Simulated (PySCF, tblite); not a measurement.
**C4H11BGe2S: geometry, infrared bands and NMR shifts**

Aim: predict the infrared bands and NMR shifts of C4H11BGe2S (`C#CB[C@@H]([GeH3])C[S][GeH3]`).

Computed with tblite 0.8.0 and PySCF 2.14.0, with density-fitted response routines of our own, on a single molecule in the gas phase. Atoms count from 0, in the outputs and in this text.

### 1 The starting structure

19 atoms, charge 0, multiplicity 1; geometry from: force field or distance geometry start.

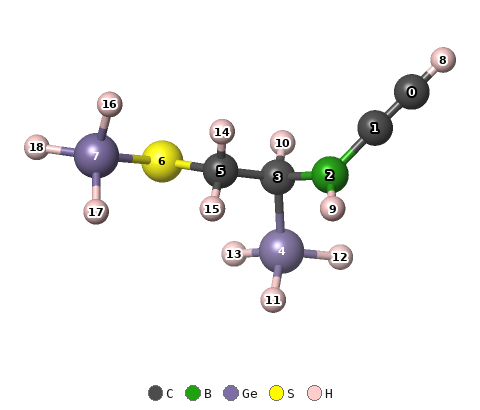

The starting geometry (carbon dark grey, boron green, germanium purple, sulfur yellow, hydrogen pink), atoms numbered.

### 2 Geometry optimisation with GFN2-xTB

What the job is given:

```
{"job": {"kind": "relax", "xc": "GFN2-xTB", "basis": "xTB"}, "charge": 0, "multiplicity": 1}
C      4.005600     1.523700    -0.285000
C      3.039000     0.932400     0.136800
B      1.838500     0.161600     0.696800
C      0.678000    -0.332800    -0.299100
Ge     0.593400    -2.291500    -0.166500
C     -0.670500     0.295800     0.080800
S     -1.922900    -0.042100    -1.198700
Ge    -3.527000     1.044800    -0.103100
H      4.838900     2.049000    -0.661400
H      1.740900    -0.040500     1.858700
H      0.943400    -0.060000    -1.333200
H      0.188200    -2.705000     1.266700
H      1.979500    -2.883900    -0.503700
H     -0.448300    -2.833300    -1.182100
H     -0.551100     1.408600     0.163400
H     -1.015500    -0.093900     1.077100
H     -3.116000     2.523800     0.091000
H     -3.757500     0.374100     1.277100
H     -4.846300     0.978300    -0.923100
```

Started as:

```
OMP_NUM_THREADS=1 python probes_run.py task.json out
```

The driver reads the jobs from task.json and runs them one after another.

The log of the run:

```text
step      E/eV     max force
  0    -609.97117    1.042
  1    -610.05791    0.596
  2    -610.10863    2.535
  3    -610.12444    1.951
  4    -610.15397    0.413
  5    -610.16193    0.207
  6    -610.16900    0.302
  7    -610.17153    0.173
  8    -610.17503    0.151
  9    -610.17756    0.174
 10    -610.17942    0.132
 11    -610.18080    0.092
 12    -610.18233    0.105
 13    -610.18395    0.155
 14    -610.18549    0.131
 15    -610.18674    0.071
 16    -610.18782    0.067
 17    -610.18890    0.089
 18    -610.19002    0.094
 19    -610.19109    0.084
 20    -610.19209    0.078
 21    -610.19309    0.086
 22    -610.19414    0.086
 23    -610.19527    0.077
 24    -610.19645    0.080
 25    -610.19764    0.094
 26    -610.19882    0.095
 27    -610.19998    0.076
 28    -610.20112    0.079
 29    -610.20226    0.083
 30    -610.20344    0.120
 31    -610.20465    0.116
 32    -610.20595    0.075
 33    -610.20745    0.087
 34    -610.20921    0.116
 35    -610.21114    0.129
 36    -610.21299    0.107
 37    -610.21454    0.089
 38    -610.21589    0.087
 39    -610.21730    0.105
 40    -610.21887    0.117
 41    -610.22045    0.086
 42    -610.22191    0.111
 43    -610.22329    0.104
 44    -610.22467    0.087
 45    -610.22626    0.099
 46    -610.22828    0.100
 47    -610.23070    0.126
 48    -610.23323    0.123
 49    -610.23454    0.259
 50    -610.23689    0.125
 51    -610.23856    0.092
 52    -610.24200    0.092
 53    -610.24357    0.094
 54    -610.24569    0.140
 55    -610.24751    0.115
 56    -610.24949    0.119
 57    -610.25116    0.122
 58    -610.25243    0.101
 59    -610.25347    0.074
 60    -610.25445    0.080
 61    -610.25559    0.073
 62    -610.25680    0.127
 63    -610.25786    0.066
 64    -610.25866    0.116
 65    -610.25932    0.062
 66    -610.26001    0.063
 67    -610.26051    0.090
 68    -610.26118    0.087
 69    -610.26176    0.055
 70    -610.26230    0.046
 71    -610.26278    0.051
 72    -610.26331    0.058
 73    -610.26397    0.064
 74    -610.26475    0.078
 75    -610.26541    0.059
 76    -610.26578    0.040
 77    -610.26599    0.029
 78    -610.26621    0.034
 79    -610.26652    0.043
 80    -610.26694    0.049
 81    -610.26743    0.061
 82    -610.26794    0.064
 83    -610.26853    0.057
 84    -610.26923    0.073
 85    -610.26985    0.095
 86    -610.27029    0.104
 87    -610.27064    0.045
 88    -610.27099    0.044
 89    -610.27133    0.049
 90    -610.27191    0.050
 91    -610.27239    0.044
 92    -610.27270    0.030
 93    -610.27285    0.031
 94    -610.27295    0.023
 95    -610.27306    0.021
 96    -610.27315    0.023
 97    -610.27321    0.016
 98    -610.27324    0.025
 99    -610.27326    0.019
100    -610.27329    0.016
101    -610.27333    0.015
102    -610.27337    0.014
103    -610.27340    0.017
104    -610.27343    0.021
105    -610.27349    0.022
106    -610.27357    0.031
107    -610.27370    0.038
108    -610.27383    0.030
109    -610.27392    0.019
110    -610.27397    0.028
111    -610.27404    0.039
112    -610.27417    0.039
113    -610.27455    0.048
114    -610.27488    0.041
115    -610.27519    0.042
116    -610.27548    0.040
117    -610.27581    0.095
118    -610.27624    0.055
119    -610.27665    0.043
120    -610.27694    0.032
121    -610.27713    0.035
122    -610.27737    0.044
123    -610.27760    0.035
124    -610.27780    0.042
125    -610.27794    0.027
126    -610.27806    0.033
127    -610.27821    0.035
128    -610.27845    0.030
129    -610.27861    0.030
130    -610.27874    0.019
131    -610.27884    0.025
132    -610.27895    0.029
133    -610.27907    0.027
134    -610.27915    0.030
135    -610.27921    0.020
136    -610.27926    0.016
137    -610.27933    0.026
138    -610.27944    0.032
139    -610.27956    0.028
140    -610.27966    0.022
141    -610.27973    0.019
142    -610.27980    0.023
143    -610.27989    0.029
144    -610.27999    0.028
145    -610.28007    0.018
146    -610.28013    0.022
147    -610.28017    0.018
148    -610.28022    0.019
149    -610.28026    0.020
150    -610.28030    0.012
151    -610.28034    0.016
152    -610.28038    0.017
153    -610.28041    0.014
154    -610.28045    0.013
155    -610.28050    0.019
156    -610.28060    0.025
157    -610.28073    0.031
158    -610.28088    0.028
159    -610.28098    0.023
160    -610.28103    0.021
161    -610.28108    0.028
162    -610.28115    0.020
163    -610.28133    0.031
164    -610.28147    0.054
165    -610.28167    0.056
166    -610.28190    0.074
167    -610.28224    0.061
168    -610.28259    0.034
169    -610.28289    0.045
170    -610.28311    0.076
171    -610.28337    0.069
172    -610.28376    0.033
173    -610.28393    0.027
174    -610.28408    0.021
175    -610.28415    0.017
176    -610.28420    0.020
177    -610.28425    0.018
178    -610.28430    0.019
179    -610.28438    0.021
180    -610.28446    0.023
181    -610.28454    0.019
182    -610.28459    0.013
183    -610.28464    0.013
184    -610.28469    0.018
185    -610.28477    0.025
186    -610.28485    0.027
187    -610.28492    0.022
188    -610.28498    0.019
189    -610.28504    0.021
190    -610.28510    0.019
191    -610.28516    0.017
192    -610.28522    0.019
193    -610.28528    0.016
194    -610.28535    0.019
195    -610.28542    0.020
196    -610.28547    0.019
197    -610.28552    0.017
198    -610.28558    0.014
199    -610.28564    0.018
200    -610.28570    0.018
201    -610.28573    0.019
202    -610.28576    0.014
203    -610.28578    0.016
204    -610.28580    0.015
205    -610.28582    0.013
206    -610.28584    0.009
```

The steps of the relaxation: (not every step is listed)

```csv
step,energy from step 0 (eV),largest force (eV/Å)
0,0.0000,1.0419
1,-0.0867,0.5956
2,-0.1375,2.5347
3,-0.1533,1.9509
4,-0.1828,0.4133
5,-0.1908,0.2074
6,-0.1978,0.3024
7,-0.2004,0.1731
8,-0.2039,0.1511
27,-0.2288,0.0765
46,-0.2571,0.0999
65,-0.2881,0.0618
84,-0.2981,0.0732
103,-0.3022,0.0175
122,-0.3062,0.0439
141,-0.3086,0.0195
160,-0.3099,0.0210
179,-0.3132,0.0211
198,-0.3144,0.0141
201,-0.3146,0.0191
202,-0.3146,0.0145
203,-0.3146,0.0157
204,-0.3146,0.0153
205,-0.3146,0.0131
206,-0.3147,0.0093
```

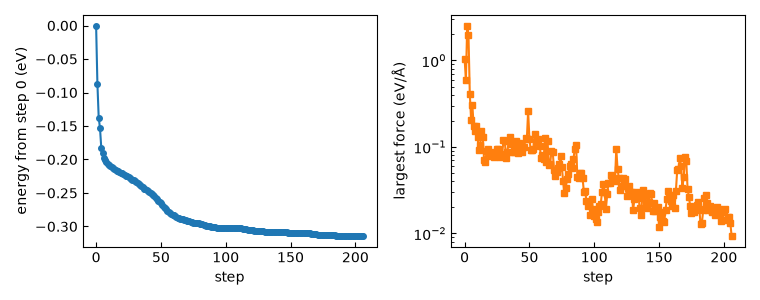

Energy and largest force along the relaxation.

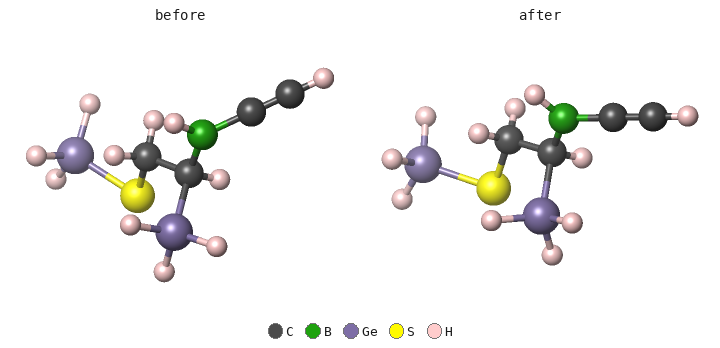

The geometry before (left) and after (right).

Distances of close pairs at the start and the end, largest changes first:

```csv
bond,before (Å),after (Å),change (Å)
Ge7–H18,1.555,1.494,-0.061
Ge4–H13,1.552,1.495,-0.058
C3–Ge4,1.965,2.014,+0.049
Ge4–H11,1.546,1.499,-0.047
Ge7–H17,1.552,1.506,-0.046
B2–C3,1.607,1.561,-0.046
Ge4–H12,1.545,1.501,-0.044
Ge7–H16,1.547,1.506,-0.041
```

The final coordinates are the input of the step that follows.

### 3 Vibrational analysis with GFN2-xTB

What the job is given:

```
{"job": {"kind": "ir", "xc": "GFN2-xTB", "basis": "xTB"}, "charge": 0, "multiplicity": 1}
C      4.391241     0.484293    -0.177372
C      3.253011     0.503211     0.220439
B      1.829263     0.530993     0.700137
C      0.691453     0.183296    -0.310405
Ge     0.617294    -1.828678    -0.377109
C     -0.682249     0.705887     0.052158
S     -1.955718    -0.031389    -1.058949
Ge    -3.741622     0.548870     0.075286
H      5.386630     0.469240    -0.517707
H      1.593197     0.768126     1.824714
H      0.932449     0.479230    -1.336055
H     -0.252758    -2.355212     0.724337
H      1.976523    -2.438932    -0.194757
H      0.086703    -2.312584    -1.688256
H     -0.738168     1.791415    -0.055338
H     -0.939061     0.435400     1.079009
H     -3.819425     2.047914     0.197342
H     -3.686640    -0.010671     1.471932
H     -4.951926     0.038841    -0.636868
```

The log of the run:

```text
mode    cm-1     km/mol
  1      13.5      0.23
  2      44.4      0.15
  3      52.3      0.63
  4      78.3      4.41
  5      98.7      1.14
  6     109.1      0.26
  7     131.5      0.60
  8     156.6      0.18
  9     175.7      0.55
 10     266.6      0.40
 11     272.1      2.37
 12     300.7      2.41
 13     407.1     22.55
 14     425.5     44.65
 15     478.9     50.12
 16     487.6     51.14
 17     499.9     21.25
 18     503.7     64.11
 19     556.1     45.02
 20     658.5     14.66
 21     669.0      9.71
 22     709.1     43.90
 23     733.6     48.72
 24     749.8    628.30
 25     766.5    421.21
 26     813.1    147.20
 27     839.9    125.16
 28     848.7    135.83
 29     866.4    130.78
 30     882.1     20.34
 31     919.6     12.93
 32     971.8     49.15
 33    1043.0     13.08
 34    1062.2     36.69
 35    1099.9     20.13
 36    1177.4    183.32
 37    1228.6      2.66
 38    1293.3     60.36
 39    1449.3      0.32
 40    1907.6    124.43
 41    1957.3     89.13
 42    1975.8    480.96
 43    2045.3    528.21
 44    2058.8    265.66
 45    2068.6    489.61
 46    2195.5     45.21
 47    2611.9    114.50
 48    2919.9     15.56
 49    2932.2     33.27
 50    2945.8     21.89
 51    3360.7      0.70
```

The strongest bands and the atoms that carry them (share of the mass-weighted mode):

```
cm⁻¹  km/mol                                 atoms
 750   628.3          H18 33 %, H17 29 %, H16 28 %
 766   421.2          H11 32 %, H13 30 %, H12 29 %
 813   147.2          H18 55 %, H17 23 %, H16 20 %
1177   183.3  B2 27 %, H14 20 %, C3 16 %, H15 14 %
1976   481.0                    H16 50 %, H17 48 %
2045   528.2                    H12 55 %, H11 40 %
2059   265.7                              H18 83 %
2069   489.6                    H13 71 %, H11 19 %
```

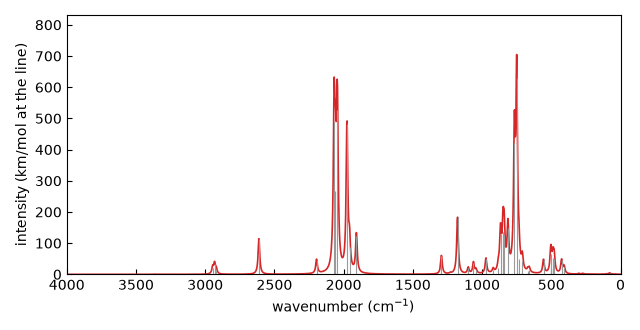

The infrared spectrum from these modes, unscaled. Lines are broadened to a width of 14 cm⁻¹ (Lorentzian).

### 4 Shielding tensors: PBE0/pcSseg-1

Settings changed since step 3:

```diff
@@ -1,2 +1,2 @@
-{"job": {"kind": "ir", "xc": "GFN2-xTB", "basis": "xTB"}, "charge": 0, "multiplicity": 1}
+{"job": {"kind": "nmr", "xc": "PBE0", "basis": "pcSseg-1"}, "charge": 0, "multiplicity": 1}
 C      4.391241     0.484293    -0.177372
```

Level: GIAO PBE0/pcSseg-1 NMR shielding, non-relativistic, gas phase.

The log of the run:

```text
coarse grid: 74240 points
cycle   1  E = -4734.5258374040  dE = -6.080e-01  |g| = 1.245e+00  |ddm| = 4.194e+00
cycle   2  E = -4734.4694029760  dE =  5.643e-02  |g| = 1.281e+00  |ddm| = 1.455e+00
cycle   3  E = -4734.6326005538  dE = -1.632e-01  |g| = 2.340e-01  |ddm| = 9.315e-01
cycle   4  E = -4734.6411075381  dE = -8.507e-03  |g| = 1.444e-01  |ddm| = 2.577e-01
cycle   5  E = -4734.6461659087  dE = -5.058e-03  |g| = 1.875e-02  |ddm| = 1.046e-01
cycle   6  E = -4734.6462561299  dE = -9.022e-05  |g| = 5.546e-03  |ddm| = 2.556e-02
cycle   7  E = -4734.6462632820  dE = -7.152e-06  |g| = 1.526e-03  |ddm| = 6.371e-03
final grid: 152960 points
cycle   8  E = -4734.6462597703  dE =  2.701e-07  |g| = 1.913e-03  |ddm| = 4.069e-03
cycle   9  E = -4734.6462587989  dE =  9.714e-07  |g| = 2.711e-03  |ddm| = 4.751e-03
cycle  10  E = -4734.6462606729  dE = -1.874e-06  |g| = 3.051e-04  |ddm| = 2.871e-03
cycle  11  E = -4734.6462606960  dE = -2.309e-08  |g| = 9.180e-05  |ddm| = 3.283e-04
cycle  12  E = -4734.6462606981  dE = -2.075e-09  |g| = 1.468e-05  |ddm| = 7.057e-05
cycle  13  E = -4734.6462606981  dE = -4.547e-11  |g| = 3.836e-06  |ddm| = 1.368e-05
converged SCF energy = -4734.6462606981

GIAO shielding tensors (ppm)
atom      isotropic    diamagn.    paramagn.     s11        s22        s33       span
  0 C       55.859     261.241    -205.382      4.001     23.896    139.681    135.680
  1 C       88.140     254.327    -166.187    -18.938    -12.861    296.220    315.159
  2 B       36.903     191.030    -154.128    -38.012     24.431    124.289    162.300
  3 C      141.444     255.619    -114.174     94.831    160.726    168.776     73.945
  4 Ge    1567.207    2755.787   -1188.581   1450.603   1579.350   1671.668    221.065
  5 C      145.922     250.596    -104.674    120.451    151.021    166.294     45.843
  6 S      682.519    1058.539    -376.020    541.819    593.439    912.299    370.480
  7 Ge    1494.827    2755.882   -1261.055   1363.574   1451.769   1669.139    305.566
  8 H       27.304      33.094      -5.790     24.636     25.173     32.101      7.466
  9 H       25.295      28.669      -3.374     20.735     25.761     29.389      8.654
 10 H       28.822      32.897      -4.075     23.976     29.603     32.886      8.910
 11 H       28.128      29.695      -1.567     20.844     24.692     38.849     18.006
 12 H       28.151      29.484      -1.333     20.869     23.574     40.010     19.141
 13 H       27.180      29.483      -2.303     19.822     24.017     37.702     17.880
 14 H       28.327      32.063      -3.736     21.402     29.055     34.524     13.122
 15 H       28.724      33.453      -4.728     22.816     29.874     33.484     10.668
 16 H       27.297      28.438      -1.140     20.164     22.628     39.100     18.936
 17 H       27.304      28.871      -1.567     19.931     23.413     38.568     18.636
 18 H       27.393      28.176      -0.783     20.371     21.906     39.901     19.530
```

Run time: 91 s. Hardware: 1 thread of Arm Neoverse V1, shared host; peak memory 1.1 GiB.

Shifts follow as δ = σ(reference) − σ, with reference shieldings (ppm) from runs at the same level and on the same kind of geometry: 1H TMS 31.72, 13C TMS 186.9, 11B BF3·OEt2 100.1, 33S CS2 504, 73Ge GeMe4 1331. The references are single molecules in the gas phase. Atoms listed in one row are averaged.

```csv
atoms,environment,σ (ppm),δ (ppm)
C0,terminal alkyne carbon,55.9,131.1
C1,alkyne carbon,88.1,98.8
C3,sp3 CH bonded to B and Ge,141.4,45.5
C5,sp3 CH2 bonded to S,145.9,41.0
H9,hydrogen on a boron bonded to 2 C,25.30,6.42
H8,hydrogen on a terminal alkyne carbon,27.30,4.41
"H16, H17, H18",hydrogen on a germanium bonded to S,27.33,4.39
"H11, H12, H13",hydrogen on a germanium bonded to C,27.82,3.90
H14,hydrogen on an sp3 CH2 bonded to S,28.33,3.39
H15,hydrogen on an sp3 CH2 bonded to S,28.72,2.99
H10,hydrogen on an sp3 CH bonded to B and Ge,28.82,2.90
B2,"boron bonded to 2 C, H",36.9,63.2
Ge7,"germanium bonded to S, 3 H",1495,-164
Ge4,"germanium bonded to C, 3 H",1567,-236
S6,"sulfur bonded to C, Ge",683,-179
```

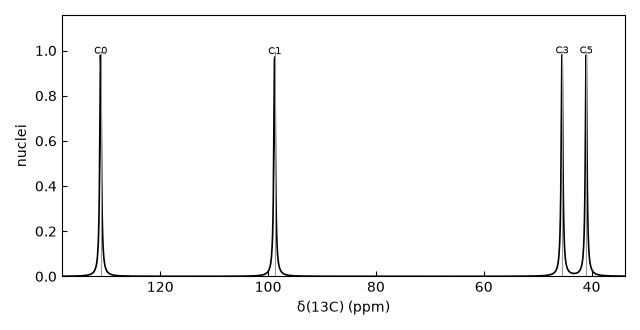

13C lines at the computed shifts, without couplings. Lines are broadened to a width of 0.36 ppm (Lorentzian).

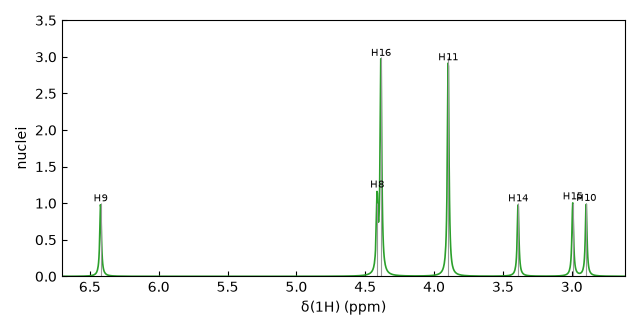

1H lines at the computed shifts, without couplings. Lines are broadened to a width of 0.01 ppm (Lorentzian).

The run also stored atomic charges by several schemes (e):

| atoms | Mulliken | IAO | Hirshfeld | ESP fit |
| --- | --- | --- | --- | --- |
| C0 | -0.25 | -0.18 | -0.07 | -0.25 |
| C1 | -0.03 | -0.13 | -0.11 | -0.28 |
| B2 | 0.43 | 0.11 | 0.15 | 0.44 |
| C3 | -0.69 | -0.44 | -0.16 | -0.15 |
| Ge4 | 0.20 | 0.48 | 0.30 | 0.15 |
| C5 | -0.26 | -0.30 | -0.07 | -0.42 |
| S6 | -0.21 | -0.17 | -0.08 | -0.21 |
| Ge7 | 0.18 | 0.44 | 0.29 | 0.22 |

ESP fit charges:

C0 -0.25; C1 -0.28; B2 0.44; C3 -0.15; Ge4 0.15; C5 -0.42; S6 -0.21; Ge7 0.22; H8 0.28; H9 -0.11; H10 0.15; H11 -0.03; H12 -0.04; H13 -0.02; H14 0.19; H15 0.18; H16 -0.05; H17 -0.04; H18 -0.01

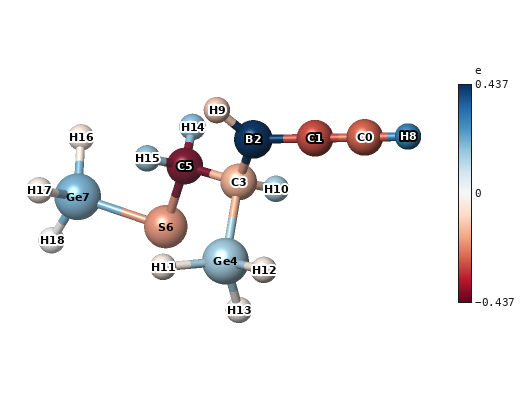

ESP fit charges, as colours on the atoms.

Mayer bond orders: C0–C1 2.47, C1–B2 1.06, B2–C3 0.97, C3–Ge4 0.84, C3–C5 1.00, C5–S6 0.97, S6–Ge7 0.99.

### 5 Summary of results

| quantity | value |
| --- | --- |
| strongest single infrared mode (GFN2-xTB) | 750 cm⁻¹, 628 km/mol |
| zero-point energy (GFN2-xTB) | 75.5 kcal/mol |
| 13C shifts against TMS (PBE0/pcSseg-1) | 131.1, 98.8, 45.5, 41.0 ppm |
| 1H shifts against TMS (PBE0/pcSseg-1, means over atoms taken as alike) | 6.42, 4.41, 4.39, 3.90, 3.39, 2.99, 2.90 ppm |
| 11B shifts against BF3·OEt2 (PBE0/pcSseg-1) | 63.2 ppm |
| 73Ge shifts against GeMe4 (PBE0/pcSseg-1) | -164, -236 ppm |
| 33S shifts against CS2 (PBE0/pcSseg-1) | -179 ppm |

**Reading.** The optimisation took 206 steps and gained 0.315 eV; among the close pairs (by a distance rule), Ge7–H18 changed most, from 1.555 to 1.494 Å. All 51 modes are real, so the xTB geometry is a minimum. The strongest single mode, at 750 cm⁻¹, has its largest shares on H18, H17 and H16 (the list is cut at 3 atoms). GFN2-xTB is a fitted tight-binding method: band positions and strengths are rough. Its intensities can rank the bands wrongly. At PBE0/pcSseg-1: The largest span, 370 ppm, is at S6, where the paramagnetic term is -376 ppm. Spin-orbit coupling is left out, which matters for shieldings and couplings at and beside the heavy atoms.
